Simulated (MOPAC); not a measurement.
# C3H4Cl2 (1,1-dichloropropene) at 3 levels

We compute a comparison of 3 runs (AM1, PM6, PM7) of C3H4Cl2 (1,1-dichloropropene). 

The results are computed with MOPAC 23.2.5.

6 further runs of the same task are left out: 3 that didn't finish, 3 set aside as unsound or not needed.

## 1. The structure to begin with

C3H4Cl2: 9 atoms, total charge 0, spin state singlet. As SMILES, `CC=C(Cl)Cl`. The coordinates come from a GFN2-xTB relaxation.

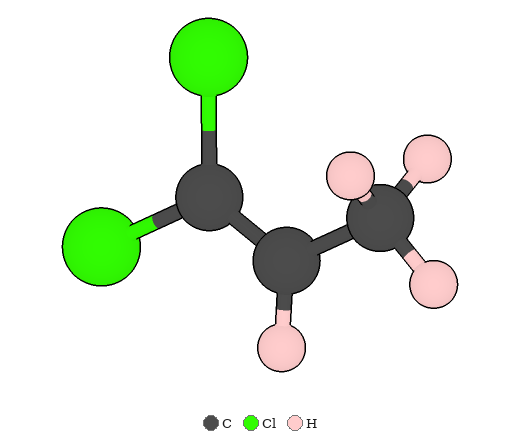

Viewed from a chosen angle; carbon dark grey, chlorine green, hydrogen pink.

## 2. Energy and gradient at AM1 (run 1)

calc.mop reads:

```
AM1 DISP GRADIENTS BONDS 1SCF AUX(PRECISION=6) THREADS=1
gradient of C3H4Cl2

C 0.236180 1 -1.175760 1 0.034040 1
C 0.351910 1 0.275110 1 0.370970 1
C -0.402760 1 1.212960 1 -0.183320 1
Cl -1.609100 1 0.859080 1 -1.359240 1
Cl -0.266530 1 2.885220 1 0.208050 1
H -0.772040 1 -1.534380 1 0.235840 1
H 0.941740 1 -1.758600 1 0.617020 1
H 0.433260 1 -1.337220 1 -1.024730 1
H 1.087340 1 0.573600 1 1.101380 1
```

The run is started by

```sh
$ mopac calc.mop
```

calc.out:

```text
MOPAC v23.2.5
AM1 CALCULATION RESULTS
[...]
           Empirical Formula: C3 H4 Cl2  =     9 atoms
      MOLECULAR POINT GROUP   :   Cs
[...]
     SCF FIELD WAS ACHIEVED
[...]
                              SUM =         -7.12259 KCAL/MOL = FINAL HEAT OF FORMATION
          TOTAL ENERGY            =      -1186.52197 EV
          ELECTRONIC ENERGY       =      -3256.39787 EV
          CORE-CORE REPULSION     =       2069.87590 EV
          COSMO AREA              =        128.85 SQUARE ANGSTROMS
          COSMO VOLUME            =        118.10 CUBIC ANGSTROMS
          GRADIENT NORM           =         84.05757          =       28.01919 PER ATOM
          IONIZATION POTENTIAL    =          9.962221 EV
          HOMO LUMO ENERGIES (EV) =         -9.962  0.395
          NO. OF FILLED LEVELS    =         15
          MOLECULAR WEIGHT        =        110.9706         POINT GROUP:  Cs
[...]
 DIPOLE           X         Y         Z       TOTAL
 POINT-CHG.     0.795    -1.394     0.518     1.687
 HYBRID        -0.019     0.120     0.001     0.122
 SUM            0.777    -1.274     0.519     1.580
[...]
 * JOB ENDED NORMALLY *
[...]
```

It took 0.04 s on 1 thread of Arm Neoverse N1, shared host.

## 3. Energy and gradient at PM6 (run 2)

calc.mop reads:

```
PM6 1SCF BONDS GRADIENTS DISP AUX(PRECISION=6) THREADS=1
1,1-dichloropropene, PM6

C      0.236180 1    -1.175760 1     0.034040 1
C      0.351910 1     0.275110 1     0.370970 1
C     -0.402760 1     1.212960 1    -0.183320 1
Cl    -1.609100 1     0.859080 1    -1.359240 1
Cl    -0.266530 1     2.885220 1     0.208050 1
H     -0.772040 1    -1.534380 1     0.235840 1
H      0.941740 1    -1.758600 1     0.617020 1
H      0.433260 1    -1.337220 1    -1.024730 1
H      1.087340 1     0.573600 1     1.101380 1
```

The run is started by

```sh
$ mopac calc.mop
```

calc.out:

```text
MOPAC v23.2.5
PM6 CALCULATION RESULTS
[...]
           Empirical Formula: C3 H4 Cl2  =     9 atoms
      MOLECULAR POINT GROUP   :   Cs
[...]
     SCF FIELD WAS ACHIEVED
[...]
     *    WARNING - An energy term is incorrect or missing!
     *    FINAL HEAT OF FORMATION     =     -9.93891 KCAL/MOL
     *    SUM OF CONTRIBUTIONS TO HoF =     -9.95828 KCAL/MOL
     *                     DIFFERENCE =      0.01937 KCAL/MOL
          TOTAL ENERGY            =       -930.62631 EV
          ELECTRONIC ENERGY       =      -2997.31436 EV
          CORE-CORE REPULSION     =       2066.68805 EV
          COSMO AREA              =        128.85 SQUARE ANGSTROMS
          COSMO VOLUME            =        118.10 CUBIC ANGSTROMS
          GRADIENT NORM           =         50.15824          =       16.71941 PER ATOM
          IONIZATION POTENTIAL    =          9.817641 EV
          HOMO LUMO ENERGIES (EV) =         -9.818  0.206
          NO. OF FILLED LEVELS    =         15
          MOLECULAR WEIGHT        =        110.9706         POINT GROUP:  Cs
[...]
 DIPOLE           X         Y         Z       TOTAL
 POINT-CHG.     1.089    -1.863     0.716     2.273
 HYBRID        -0.163     0.217    -0.117     0.295
 SUM            0.927    -1.646     0.598     1.981
[...]
 * JOB ENDED NORMALLY *
[...]
```

Run time: 0.04 s. Hardware: 1 thread of Arm Neoverse N1, shared host.

## 4. Energy and forces at PM7 (run 3)

job.mop reads:

```
PM7 1SCF DISP GRADIENTS BONDS AUX(PRECISION=9) THREADS=1
1,1-dichloropropene, PM7

C 0.236180 1 -1.175760 1 0.034040 1
C 0.351910 1 0.275110 1 0.370970 1
C -0.402760 1 1.212960 1 -0.183320 1
Cl -1.609100 1 0.859080 1 -1.359240 1
Cl -0.266530 1 2.885220 1 0.208050 1
H -0.772040 1 -1.534380 1 0.235840 1
H 0.941740 1 -1.758600 1 0.617020 1
H 0.433260 1 -1.337220 1 -1.024730 1
H 1.087340 1 0.573600 1 1.101380 1
```

The run is started by

```sh
$ mopac job.mop
```

job.out:

```text
MOPAC v23.2.5
PM7 CALCULATION RESULTS
[...]
           Empirical Formula: C3 H4 Cl2  =     9 atoms
      MOLECULAR POINT GROUP   :   Cs
[...]
     SCF FIELD WAS ACHIEVED
[...]
     *    WARNING - An energy term is incorrect or missing!
     *    FINAL HEAT OF FORMATION     =     -9.22078 KCAL/MOL
     *    SUM OF CONTRIBUTIONS TO HoF =     -9.24015 KCAL/MOL
     *                     DIFFERENCE =      0.01937 KCAL/MOL
          TOTAL ENERGY            =       -955.99510 EV
          ELECTRONIC ENERGY       =      -3009.00920 EV
          CORE-CORE REPULSION     =       2053.01410 EV
          COSMO AREA              =        128.85 SQUARE ANGSTROMS
          COSMO VOLUME            =        118.10 CUBIC ANGSTROMS
          GRADIENT NORM           =         49.75451          =       16.58484 PER ATOM
          IONIZATION POTENTIAL    =         10.123366 EV
          HOMO LUMO ENERGIES (EV) =        -10.123 -0.026
          NO. OF FILLED LEVELS    =         15
          MOLECULAR WEIGHT        =        110.9706         POINT GROUP:  Cs
[...]
 DIPOLE           X         Y         Z       TOTAL
 POINT-CHG.     1.102    -1.904     0.720     2.315
 HYBRID         0.024     0.010     0.023     0.035
 SUM            1.126    -1.895     0.744     2.326
[...]
 * JOB ENDED NORMALLY *
[...]
```

It took 0.04 s on 1 thread of Arm Neoverse N1, shared host.

## 5. Overview of the runs

```tsv
run	level	heat of formation (kcal/mol)	dipole moment (D)	HOMO energy (eV)	LUMO energy (eV)	wall time
1	AM1	-7.12	1.58	-9.96	0.40	0.04 s
2	PM6	-9.94	1.98	-9.82	0.21	0.04 s
3	PM7	-9.22	2.33	-10.12	-0.03	0.04 s
```

## 6. Results

| quantity | value |
| --- | --- |
| run 3: total energy | -35.13217 Eh |
| run 3: dipole moment | 2.33 D |
| run 3: HOMO energy | -10.12 eV |
| run 3: LUMO energy | -0.03 eV |
| run 3: HOMO–LUMO gap | 10.10 eV |
| run 3: dispersion energy | -2.31 kJ/mol |
| run 3: heat of formation at this unrelaxed shape | -9.2 kcal/mol |
| run 3: largest force on an atom | 1.437 eV/Å |

**Reading.** The dipole moment (its size) runs from 1.58 D (AM1) to 2.33 D (PM7). The HOMO–LUMO gap runs from 10.02 eV (PM6) to 10.36 eV (AM1). Force-field and semi-empirical energies have zeros of their own, so their totals don't compare. All runs together took 0.12 s, the longest 0.04 s.
